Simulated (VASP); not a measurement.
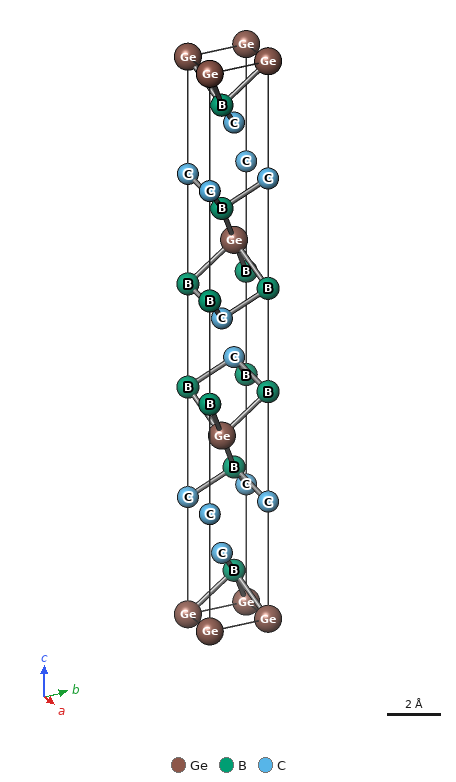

**Figure 1.** The starting structure (ball-and-stick view of the cell 3 times as large as that of the calculation, set on its symmetry axes, seen slightly off an axis). Near neighbours in the crystal (not all of them lie inside the picture): Ge has 6 B at 2.43 Å; B has 3 C at 2.10 Å and 3 Ge at 2.43 Å; C has 3 B at 2.10 Å.

# Geometry relaxation of GeB₂C₂ (part 1 of 4)

System: GeB₂C₂ (R-3m, 5 atoms in the cell).
Method: Kohn-Sham DFT of a periodic cell, PBE, VASP PAW PBE potentials, recommended, no spin polarisation (VASP 6.6.1).

The structure was made by swapping elements on the sites of another compound; it need not be a known phase. The run did not end well.

### OSZICAR
```
N       E                     dE             d eps       ncg     rms          rms(c)
DAV:   1     0.173975611904E+03    0.17398E+03   -0.13735E+04  1266   0.288E+03
DAV:   2    -0.166923764572E+01   -0.17564E+03   -0.17038E+03  1254   0.553E+02
DAV:   3    -0.237505000942E+02   -0.22081E+02   -0.21367E+02  1552   0.127E+02
DAV:   4    -0.246901985814E+02   -0.93970E+00   -0.91639E+00  1438   0.244E+01
DAV:   5    -0.247214859548E+02   -0.31287E-01   -0.30322E-01  1584   0.432E+00    0.312E+00
RMM:   6    -0.244636161189E+02    0.25787E+00   -0.75008E-01  1413   0.583E+00    0.185E+00
RMM:   7    -0.244395315264E+02    0.24085E-01   -0.22683E-01  1386   0.234E+00    0.100E+00
RMM:   8    -0.244483120725E+02   -0.87805E-02   -0.10701E-01  1560   0.156E+00    0.423E-01
RMM:   9    -0.244487248755E+02   -0.41280E-03   -0.25815E-02  1432   0.137E+00    0.132E-01
RMM:  10    -0.244479305398E+02    0.79434E-03   -0.45309E-03  1430   0.537E-01    0.417E-02
RMM:  11    -0.244480581570E+02   -0.12762E-03   -0.13395E-03  1291   0.211E-01    0.290E-02
RMM:  12    -0.244480787614E+02   -0.20604E-04   -0.21539E-04   821   0.140E-01
   1 F= -.24448079E+02 E0= -.24427266E+02  d E =-.244481E+02
       N       E                     dE             d eps       ncg     rms          rms(c)
DAV:   1    -0.545629478198E+02   -0.30115E+02   -0.41562E+02  1446   0.244E+02    0.330E+01
RMM:   2    -0.340450699029E+02    0.20518E+02   -0.66352E+01  1418   0.139E+02    0.135E+01
RMM:   3    -0.306219025235E+02    0.34232E+01   -0.84080E+00  1367   0.389E+01    0.674E+00
RMM:   4    -0.295906818945E+02    0.10312E+01   -0.19357E+00  1448   0.130E+01    0.338E+00
RMM:   5    -0.294521726038E+02    0.13851E+00   -0.64778E-01  1421   0.761E+00    0.188E+00
RMM:   6    -0.294547860007E+02   -0.26134E-02   -0.12343E-01  1481   0.328E+00    0.319E-01
RMM:   7    -0.294573836925E+02   -0.25977E-02   -0.33848E-02  1491   0.169E+00    0.151E-01
RMM:   8    -0.294572899289E+02    0.93764E-04   -0.77700E-03  1481   0.750E-01    0.697E-02
RMM:   9    -0.294573246427E+02   -0.34714E-04   -0.11809E-03  1284   0.268E-01    0.180E-02
RMM:  10    -0.294573371739E+02   -0.12531E-04   -0.23947E-04   836   0.125E-01
   2 F= -.29457337E+02 E0= -.29446381E+02  d E =-.500926E+01
       N       E                     dE             d eps       ncg     rms          rms(c)
DAV:   1    -0.324592515748E+02   -0.30019E+01   -0.51161E+01  1500   0.127E+02    0.993E+00
RMM:   2    -0.303994919939E+02    0.20598E+01   -0.38554E+00  1410   0.296E+01    0.526E+00
RMM:   3    -0.298531442113E+02    0.54635E+00   -0.77181E-01  1387   0.937E+00    0.189E+00
RMM:   4    -0.297437239303E+02    0.10942E+00   -0.23137E-01  1456   0.435E+00    0.859E-01
RMM:   5    -0.297314671251E+02    0.12257E-01   -0.79342E-02  1468   0.372E+00    0.370E-01
RMM:   6    -0.297329600620E+02   -0.14929E-02   -0.16066E-02  1478   0.124E+00    0.231E-01
RMM:   7    -0.297332019482E+02   -0.24189E-03   -0.58044E-03  1458   0.102E+00    0.294E-02
RMM:   8    -0.297333070078E+02   -0.10506E-03   -0.17702E-03  1277   0.437E-01    0.338E-02
RMM:   9    -0.297333459855E+02   -0.38978E-04   -0.55037E-04   976   0.259E-01
   3 F= -.29733346E+02 E0= -.29720213E+02  d E =-.528527E+01
       N       E                     dE             d eps       ncg     rms          rms(c)
DAV:   1    -0.316153581597E+02   -0.18821E+01   -0.23203E+02  1152   0.135E+02    0.556E+00
RMM:   2    -0.313330397115E+02    0.28232E+00   -0.48286E+00  1347   0.218E+01    0.286E+00
RMM:   3    -0.312883750468E+02    0.44665E-01   -0.61541E-01  1391   0.715E+00    0.146E+00
RMM:   4    -0.312614339470E+02    0.26941E-01   -0.16111E-01  1433   0.325E+00    0.272E-01
RMM:   5    -0.312628780605E+02   -0.14441E-02   -0.27578E-02  1468   0.180E+00    0.139E-01
RMM:   6    -0.312636568544E+02   -0.77879E-03   -0.84381E-03  1572   0.758E-01    0.696E-02
RMM:   7    -0.312637472210E+02   -0.90367E-04   -0.93829E-04  1226   0.285E-01
   4 F= -.31263747E+02 E0= -.31254788E+02  d E =-.153040E+01
       N       E                     dE             d eps       ncg     rms          rms(c)
DAV:   1    -0.312673888352E+02   -0.37320E-02   -0.80723E-01  1522   0.816E+00    0.293E-01
RMM:   2    -0.312664387743E+02    0.95006E-03   -0.74332E-03  1354   0.842E-01    0.165E-01
RMM:   3    -0.312661193726E+02    0.31940E-03   -0.15092E-03  1310   0.359E-01    0.579E-02
RMM:   4    -0.312661023516E+02    0.17021E-04   -0.48304E-04   999   0.175E-01
   5 F= -.31266102E+02 E0= -.31257288E+02  d E =-.153276E+01
       N       E                     dE             d eps       ncg     rms          rms(c)
DAV:   1    -0.410395800532E+02   -0.97735E+01   -0.25822E+02  1470   0.427E+02    0.172E+01
RMM:   2    -0.353447828140E+02    0.56948E+01   -0.12277E+01  1399   0.470E+01    0.912E+00
RMM:   3    -0.333301589957E+02    0.20146E+01   -0.57003E+00  1385   0.297E+01    0.301E+00
RMM:   4    -0.332462817931E+02    0.83877E-01   -0.73687E-01  1423   0.866E+00    0.138E+00
RMM:   5    -0.332313402022E+02    0.14942E-01   -0.17624E-01  1429   0.396E+00    0.276E-01
RMM:   6    -0.332342585175E+02   -0.29183E-02   -0.31902E-02  1529   0.175E+00    0.202E-01
RMM:   7    -0.332350302636E+02   -0.77175E-03   -0.60005E-03  1412   0.844E-01    0.951E-02
RMM:   8    -0.332350145919E+02    0.15672E-04   -0.20187E-03  1319   0.435E-01    0.481E-02
RMM:   9    -0.332350582222E+02   -0.43630E-04   -0.44687E-04   960   0.201E-01
   6 F= -.33235058E+02 E0= -.33229284E+02  d E =-.196896E+01
       N       E                     dE             d eps       ncg     rms          rms(c)
DAV:   1    -0.334221361591E+02   -0.18712E+00   -0.39669E+00  1412   0.325E+01    0.233E+00
RMM:   2    -0.333136356148E+02    0.10850E+00   -0.13956E-01  1380   0.550E+00    0.124E+00
RMM:   3    -0.332767417816E+02    0.36894E-01   -0.87013E-02  1318   0.368E+00    0.182E-01
RMM:   4    -0.332757961051E+02    0.94568E-03   -0.73311E-03  1443   0.947E-01    0.139E-01
RMM:   5    -0.332752323750E+02    0.56373E-03   -0.21875E-03  1408   0.609E-01    0.501E-02
RMM:   6    -0.332752739764E+02   -0.41601E-04   -0.47546E-04  1101   0.205E-01
   7 F= -.33275274E+02 E0= -.33269524E+02  d E =-.200917E+01
       N       E                     dE             d eps       ncg     rms          rms(c)
DAV:   1    -0.332779152789E+02   -0.26829E-02   -0.79863E-02  1656   0.474E+00    0.326E-01
RMM:   2    -0.332757746197E+02    0.21407E-02   -0.27768E-03  1364   0.762E-01    0.173E-01
RMM:   3    -0.332750390305E+02    0.73559E-03   -0.17377E-03  1302   0.507E-01    0.254E-02
RMM:   4    -0.332750182137E+02    0.20817E-04   -0.17009E-04   778   0.134E-01
   8 F= -.33275018E+02 E0= -.33269259E+02  d E =-.200892E+01
       N       E                     dE             d eps       ncg     rms          rms(c)
DAV:   1    -0.336049118780E+02   -0.32987E+00   -0.66409E+00  1268   0.233E+01    0.245E+00
RMM:   2    -0.334946638372E+02    0.11025E+00   -0.16657E-01  1369   0.354E+00    0.145E+00
RMM:   3    -0.334415516757E+02    0.53112E-01   -0.55311E-02  1386   0.203E+00    0.275E-01
RMM:   4    -0.334410992331E+02    0.45244E-03   -0.85346E-03  1394   0.807E-01    0.836E-02
RMM:   5    -0.334411014088E+02   -0.21757E-05   -0.12873E-03  1332   0.324E-01    0.247E-02
RMM:   6    -0.334411079542E+02   -0.65454E-05   -0.28788E-04   925   0.154E-01
   9 F= -.33441108E+02 E0= -.33433741E+02  d E =-.166090E+00
       N       E                     dE             d eps       ncg     rms          rms(c)
DAV:   1    -0.348601399590E+02   -0.14190E+01   -0.51884E+01  1274   0.642E+01    0.679E+00
RMM:   2    -0.339275925937E+02    0.93255E+00   -0.15259E+00  1370   0.106E+01    0.391E+00
RMM:   3    -0.335269497718E+02    0.40064E+00   -0.40552E-01  1397   0.547E+00    0.102E+00
RMM:   4    -0.335130183134E+02    0.13931E-01   -0.75835E-02  1406   0.242E+00    0.358E-01
RMM:   5    -0.335127076908E+02    0.31062E-03   -0.10817E-02  1482   0.100E+00    0.113E-01
RMM:   6    -0.335128642443E+02   -0.15655E-03   -0.22809E-03  1374   0.445E-01    0.534E-02
RMM:   7    -0.335129051946E+02   -0.40950E-04   -0.49344E-04  1090   0.204E-01
  10 F= -.33512905E+02 E0= -.33500511E+02  d E =-.237887E+00
       N       E                     dE             d eps       ncg     rms          rms(c)
DAV:   1    -0.336408543069E+02   -0.12799E+00   -0.38714E+00  1204   0.176E+01    0.176E+00
RMM:   2    -0.335798456460E+02    0.61009E-01   -0.98393E-02  1377   0.284E+00    0.104E+00
RMM:   3    -0.335524867410E+02    0.27359E-01   -0.26997E-02  1411   0.150E+00    0.283E-01
RMM:   4    -0.335514186881E+02    0.10681E-02   -0.54835E-03  1411   0.659E-01    0.855E-02
RMM:   5    -0.335514029956E+02    0.15692E-04   -0.82332E-04  1277   0.300E-01
  11 F= -.33551403E+02 E0= -.33542162E+02  d E =-.276385E+00
       N       E                     dE             d eps       ncg     rms          rms(c)
DAV:   1    -0.337246800168E+02   -0.17326E+00   -0.42513E+00  1248   0.234E+01    0.168E+00
RMM:   2    -0.336615093290E+02    0.63171E-01   -0.12422E-01  1375   0.391E+00    0.954E-01
RMM:   3    -0.336399604999E+02    0.21549E-01   -0.35884E-02  1373   0.191E+00    0.295E-01
RMM:   4    -0.336380004555E+02    0.19600E-02   -0.96632E-03  1436   0.855E-01    0.106E-01
RMM:   5    -0.336378145367E+02    0.18592E-03   -0.21993E-03  1398   0.600E-01    0.398E-02
RMM:   6    -0.336378616249E+02   -0.47088E-04   -0.63232E-04  1076   0.224E-01
  12 F= -.33637862E+02 E0= -.33625677E+02  d E =-.864586E-01
       N       E                     dE             d eps       ncg     rms          rms(c)
DAV:   1    -0.346496871250E+02   -0.10119E+01   -0.37397E+01  1218   0.714E+01    0.486E+00
RMM:   2    -0.341063207983E+02    0.54337E+00   -0.11189E+00  1374   0.119E+01    0.278E+00
RMM:   3    -0.338989042514E+02    0.20742E+00   -0.37166E-01  1372   0.658E+00    0.720E-01
RMM:   4    -0.338892554056E+02    0.96488E-02   -0.93121E-02  1443   0.258E+00    0.303E-01
RMM:   5    -0.338874599691E+02    0.17954E-02   -0.15676E-02  1418   0.164E+00    0.173E-01
RMM:   6    -0.338876875813E+02   -0.22761E-03   -0.51931E-03  1418   0.664E-01    0.775E-02
RMM:   7    -0.338876972145E+02   -0.96332E-05   -0.11030E-03  1352   0.360E-01    0.477E-02
RMM:   8    -0.338877130323E+02   -0.15818E-04   -0.33175E-04   908   0.166E-01
  13 F= -.33887713E+02 E0= -.33876881E+02  d E =-.336310E+00
       N       E                     dE             d eps       ncg     rms          rms(c)
DAV:   1    -0.364882698023E+02   -0.26006E+01   -0.13777E+02  1194   0.139E+02    0.932E+00
RMM:   2    -0.347310834783E+02    0.17572E+01   -0.46566E+00  1388   0.252E+01    0.503E+00
RMM:   3    -0.339322564153E+02    0.79883E+00   -0.16495E+00  1370   0.149E+01    0.122E+00
RMM:   4    -0.339293220384E+02    0.29344E-02   -0.30576E-01  1406   0.540E+00    0.828E-01
RMM:   5    -0.339213201411E+02    0.80019E-02   -0.72334E-02  1474   0.243E+00    0.616E-01
RMM:   6    -0.339205283078E+02    0.79183E-03   -0.20431E-02  1381   0.172E+00    0.214E-01
RMM:   7    -0.339200787441E+02    0.44956E-03   -0.56086E-03  1418   0.818E-01    0.122E-01
RMM:   8    -0.339202104378E+02   -0.13169E-03   -0.16084E-03  1298   0.341E-01    0.682E-02
RMM:   9    -0.339202417474E+02   -0.31310E-04   -0.36294E-04   904   0.153E-01
  14 F= -.33920242E+02 E0= -.33911567E+02  d E =-.368839E+00
       N       E                     dE             d eps       ncg     rms          rms(c)
DAV:   1    -0.345887588679E+02   -0.66855E+00   -0.29889E+01  1172   0.533E+01    0.436E+00
RMM:   2    -0.341574089218E+02    0.43135E+00   -0.82641E-01  1374   0.101E+01    0.245E+00
RMM:   3    -0.340237929534E+02    0.13362E+00   -0.28678E-01  1343   0.457E+00    0.903E-01
RMM:   4    -0.340028218580E+02    0.20971E-01   -0.67543E-02  1413   0.225E+00    0.360E-01
RMM:   5    -0.340008723797E+02    0.19495E-02   -0.18067E-02  1405   0.177E+00    0.129E-01
RMM:   6    -0.340012140392E+02   -0.34166E-03   -0.52011E-03  1480   0.623E-01    0.736E-02
RMM:   7    -0.340012571177E+02   -0.43078E-04   -0.89191E-04  1135   0.285E-01
  15 F= -.34001257E+02 E0= -.33991438E+02  d E =-.449854E+00
       N       E                     dE             d eps       ncg     rms          rms(c)
DAV:   1    -0.340877466736E+02   -0.86533E-01   -0.16969E+00  1432   0.168E+01    0.139E+00
RMM:   2    -0.340493625034E+02    0.38384E-01   -0.56482E-02  1374   0.293E+00    0.765E-01
RMM:   3    -0.340343418298E+02    0.15021E-01   -0.31408E-02  1406   0.211E+00    0.110E-01
RMM:   4    -0.340342609758E+02    0.80854E-04   -0.44044E-03  1406   0.734E-01    0.658E-02
RMM:   5    -0.340342740318E+02   -0.13056E-04   -0.97094E-04  1140   0.314E-01
  16 F= -.34034274E+02 E0= -.34023913E+02  d E =-.330169E-01
       N       E                     dE             d eps       ncg     rms          rms(c)
DAV:   1    -0.340398051387E+02   -0.55442E-02   -0.11165E-01  1492   0.431E+00    0.354E-01
RMM:   2    -0.340373369124E+02    0.24682E-02   -0.39077E-03  1360   0.750E-01    0.192E-01
RMM:   3    -0.340364168256E+02    0.92009E-03   -0.20171E-03  1395   0.518E-01    0.418E-02
RMM:   4    -0.340363969203E+02    0.19905E-04   -0.39306E-04   912   0.180E-01
  17 F= -.34036397E+02 E0= -.34026061E+02  d E =-.351398E-01
       N       E                     dE             d eps       ncg     rms          rms(c)
DAV:   1    -0.340453351528E+02   -0.89183E-02   -0.23660E-01  1230   0.327E+00    0.160E-01
RMM:   2    -0.340450822562E+02    0.25290E-03   -0.44369E-03  1330   0.575E-01    0.891E-02
RMM:   3    -0.340450033257E+02    0.78931E-04   -0.77771E-04  1201   0.235E-01
  18 F= -.34045003E+02 E0= -.34034572E+02  d E =-.860641E-02
       N       E                     dE             d eps       ncg     rms          rms(c)
DAV:   1    -0.340643816553E+02   -0.19299E-01   -0.21191E+00  1216   0.998E+00    0.478E-01
RMM:   2    -0.340622435296E+02    0.21381E-02   -0.40481E-02  1362   0.173E+00    0.268E-01
RMM:   3    -0.340615131598E+02    0.73037E-03   -0.71236E-03  1362   0.710E-01    0.849E-02
RMM:   4    -0.340615945343E+02   -0.81374E-04   -0.13381E-03  1314   0.328E-01    0.316E-02
RMM:   5    -0.340615974371E+02   -0.29028E-05   -0.23232E-04   885   0.128E-01
  19 F= -.34061597E+02 E0= -.34051161E+02  d E =-.252005E-01
       N       E                     dE             d eps       ncg     rms          rms(c)
DAV:   1    -0.340636300432E+02   -0.20355E-02   -0.84898E+00  1184   0.200E+01    0.966E-01
RMM:   2    -0.340544518868E+02    0.91782E-02   -0.16602E-01  1350   0.352E+00    0.531E-01
RMM:   3    -0.340513272734E+02    0.31246E-02   -0.26992E-02  1367   0.142E+00    0.206E-01
RMM:   4    -0.340514029921E+02   -0.75719E-04   -0.57687E-03  1402   0.637E-01    0.827E-02
RMM:   5    -0.340513963856E+02    0.66065E-05   -0.96643E-04  1325   0.286E-01
  20 F= -.34051396E+02 E0= -.34041907E+02  d E =-.149995E-01
       N       E                     dE             d eps       ncg     rms          rms(c)
DAV:   1    -0.340704384626E+02   -0.19035E-01   -0.40883E+00  1272   0.140E+01    0.675E-01
RMM:   2    -0.340665299452E+02    0.39085E-02   -0.76265E-02  1368   0.237E+00    0.378E-01
RMM:   3    -0.340646698077E+02    0.18601E-02   -0.11706E-02  1388   0.973E-01    0.131E-01
RMM:   4    -0.340647293908E+02   -0.59583E-04   -0.24331E-03  1341   0.425E-01    0.473E-02
RMM:   5    -0.340647175407E+02    0.11850E-04   -0.38175E-04  1047   0.168E-01
  21 F= -.34064718E+02 E0= -.34054453E+02  d E =-.283206E-01
       N       E                     dE             d eps       ncg     rms          rms(c)
DAV:   1    -0.340756445780E+02   -0.10915E-01   -0.66901E-01  1292   0.535E+00    0.245E-01
RMM:   2    -0.340748499233E+02    0.79465E-03   -0.94323E-03  1272   0.751E-01    0.140E-01
RMM:   3    -0.340746661550E+02    0.18377E-03   -0.11439E-03  1213   0.255E-01    0.767E-02
RMM:   4    -0.340746068022E+02    0.59353E-04   -0.44237E-04  1130   0.167E-01
  22 F= -.34074607E+02 E0= -.34064460E+02  d E =-.988926E-02
       N       E                     dE             d eps       ncg     rms          rms(c)
DAV:   1    -0.341104793142E+02   -0.35813E-01   -0.60851E+00  1232   0.160E+01    0.744E-01
RMM:   2    -0.341039011093E+02    0.65782E-02   -0.92074E-02  1370   0.229E+00    0.433E-01
RMM:   3    -0.341019387758E+02    0.19623E-02   -0.10502E-02  1302   0.777E-01    0.235E-01
RMM:   4    -0.341013422074E+02    0.59657E-03   -0.43340E-03  1365   0.518E-01    0.675E-02
RMM:   5    -0.341013145933E+02    0.27614E-04   -0.56821E-04  1174   0.194E-01
  23 F= -.34101315E+02 E0= -.34092273E+02  d E =-.365971E-01
       N       E                     dE             d eps       ncg     rms          rms(c)
DAV:   1    -0.341724412147E+02   -0.71099E-01   -0.24321E+01  1224   0.321E+01    0.151E+00
RMM:   2    -0.341514668539E+02    0.20974E-01   -0.40291E-01  1362   0.473E+00    0.883E-01
RMM:   3    -0.341422414190E+02    0.92254E-02   -0.43399E-02  1389   0.159E+00    0.473E-01
RMM:   4    -0.341396306686E+02    0.26108E-02   -0.19965E-02  1376   0.109E+00    0.141E-01
RMM:   5    -0.341395523307E+02    0.78338E-04   -0.23858E-03  1324   0.391E-01    0.718E-02
RMM:   6    -0.341395968676E+02   -0.44537E-04   -0.57640E-04  1121   0.182E-01
  24 F= -.34139597E+02 E0= -.34132185E+02  d E =-.748793E-01
```

Time and hardware: the PBE cell relaxation behind this (5 atoms in its input) lasted 19 min of wall time on one MPI rank of Intel Xeon Platinum 8259CL (Skylake/Cascade Lake). Command: `mpirun -np 1 vasp_std > vasp.out`. The host was shared with other jobs.
